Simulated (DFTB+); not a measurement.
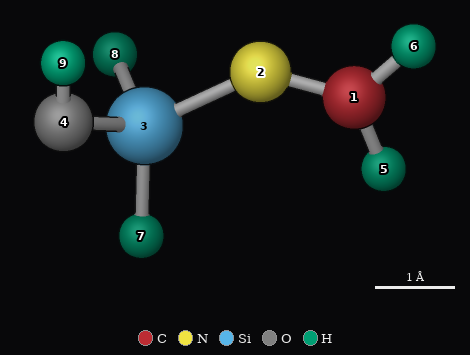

The input geometry (ball-and-stick view, seen at a tilt; atoms are numbered from 1 in the order of the input).

Geometry relaxation of CH$_{5}$NOSi

- system: CH$_{5}$NOSi, SMILES C=N[SiH2]O
- method: GFN2-xTB, R-SCC, dispersion built in (DFTB+ 25.1)

The geometry comes from this level: GFN2-xTB.

Output:
```
|  DFTB+ development version (commit: a23bfb2)

Reading input file 'dftb_in.hsd'
Parser version: 14

--------------------------------------------------------------------------------

Processed input in HSD format written to 'dftb_pin.hsd'

Starting initialization...
--------------------------------------------------------------------------------
OpenMP threads:              1
Chosen random seed:          646191170
Current stacksize:           unlimited
Mode:                        Geometry optimisation relaxation
Self consistent charges:     Yes
SCC-tolerance:                 0.100000E-04
Max. scc iterations:                    100
Shell resolved Hubbard:      Yes
Spin polarisation:           No
Nr. of up electrons:            12.000000
Nr. of down electrons:          12.000000
Periodic boundaries:         No
Electronic solver:           Relatively robust
Mixer:                       Broyden mixer
Mixing parameter:                  0.200000
Nr. of chrg. vec. in memory:            100
Max. SCC-cycles:                        100
Max. nr. of geometry steps:             100
tblite library version:      0.3.0
-> parametrization:          GFN2-xTB
-> repulsion:                Yes
-> dispersion:               Yes
-> halogen bonding:          No
-> electrostatics:           Yes
   -> isotropic:             Yes
   -> anisotropic:           Yes
   -> third-order:           Yes
Electronic temperature:              0.950045E-03 H      0.258520E-01 eV
Initial charges:             Set automatically (system chrg:   0.000E+00)
Included shells:             C:  s, p
                             N:  s, p
                            Si:  s, p, d
                             O:  s, p
                             H:  s
Extra options:
                             Mulliken analysis
                             Force calculation
Force type                   original

--------------------------------------------------------------------------------

***  Geometry step: 0

 iSCC Total electronic   Diff electronic      SCC error
    1   -0.13353575E+02    0.00000000E+00    0.13185242E+01
    2   -0.13533478E+02   -0.13353575E+02    0.86938445E+00
    3   -0.13574293E+02   -0.17990260E+00    0.37772904E+00
    4   -0.13584651E+02   -0.40814595E-01    0.24339743E+00
    5   -0.13577786E+02   -0.10358394E-01    0.18852850E+00
    6   -0.13583192E+02    0.68648019E-02    0.57728168E-01
    7   -0.13582365E+02   -0.54056602E-02    0.30671853E-01
    8   -0.13582296E+02    0.82651028E-03    0.35661749E-01
    9   -0.13582678E+02    0.69094783E-04    0.59582663E-02
   10   -0.13582784E+02   -0.38120711E-03    0.58069722E-02
   11   -0.13582852E+02   -0.10660032E-03    0.80779240E-03
   12   -0.13582852E+02   -0.68174263E-04    0.94852131E-03
   13   -0.13582848E+02    0.69386499E-06    0.80355250E-03
   14   -0.13582846E+02    0.31435771E-05    0.12973380E-03
   15   -0.13582847E+02    0.20809424E-05    0.13078490E-03
   16   -0.13582847E+02   -0.12322731E-06    0.54411398E-05

Total Energy:                      -13.4379402910 H         -365.6650 eV
Extrapolated to 0K:                -13.4379402910 H         -365.6650 eV
Total Mermin free energy:          -13.4379402910 H         -365.6650 eV
Force related energy:              -13.4379402910 H         -365.6650 eV

total energy  -1.3437940E+01 H       energy change -1.3437940E+01 H
gradient norm  1.9667121E-04 H/a0    max. gradient  1.0524432E-04 H/a0
step length    0.0000000E+00 a0      max. step      0.0000000E+00 a0

Geometry converged

--------------------------------------------------------------------------------
--------------------------------------------------------------------------------
SCC                                    +       0.02 ( 80.9%)       0.03 ( 87.2%)
--------------------------------------------------------------------------------
Missing                                +       0.00 ( 19.1%)       0.00 ( 12.8%)
Total                                  =       0.02 (100.0%)       0.04 (100.0%)
--------------------------------------------------------------------------------
```

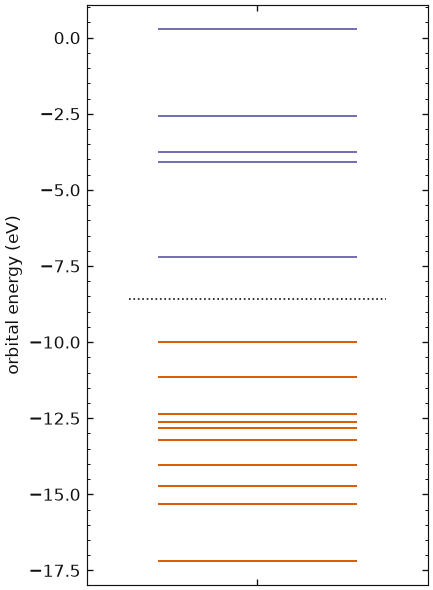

Orbital energies near the frontier; the dotted line parts filled from empty levels, and levels within 0.02 eV of each other stand side by side. Highest filled −9.98 eV, lowest empty −7.19 eV, 2.79 eV apart.

This output came from the following input.

Input (dftb_in.hsd):
```
Geometry = xyzFormat {
  <<< "input.xyz"
}

Driver = GeometryOptimisation {
  Optimiser = FIRE {}
  MaxSteps = 100
  Convergence {
    GradElem = 0.001
  }
  AppendGeometries = Yes
}

Hamiltonian = xTB {
  Method = "GFN2-xTB"
}

Analysis {
  PrintForces = Yes
}

Options {
  WriteResultsTag = Yes
}

ParserOptions {
  ParserVersion = 14
}
```

File input.xyz:
```
9

C      0.524300     1.678640     0.297280
N     -0.220420     0.733890    -0.021580
Si     0.024190    -0.941120    -0.383410
O     -1.102000    -1.760040     0.451120
H      1.604790     1.600570     0.455720
H      0.099470     2.670930     0.439460
H      1.253080    -1.591750     0.049900
H     -0.200590    -0.985980    -1.827680
H     -1.982800    -1.405140     0.539180
```

Launched with:
```bash
dftb+ > dftb.out
```

Key numbers:

```json
{"quantity": "outcome", "value": "converged"}
{"quantity": "Mermin free energy", "value": "−13.437940 hartree"}
{"quantity": "basis functions", "value": "26"}
{"quantity": "largest force", "value": "0.006 eV/Å"}
{"quantity": "HOMO", "value": "−9.98 eV"}
{"quantity": "LUMO", "value": "−7.19 eV"}
{"quantity": "dipole moment", "value": "1.41 D"}
{"quantity": "hardware", "value": "1 thread of Intel Xeon (Sapphire Rapids), 16 GiB of memory available, shared host"}
{"quantity": "peak memory", "value": "0.071 GiB"}
```

Notes:

Settings noted for this run: optimiser.

The DFTB+ run behind this (9 atoms in its input) took 0.08 s on one thread of Intel Xeon Platinum 8488C (Sapphire Rapids). The machine was shared with other jobs.
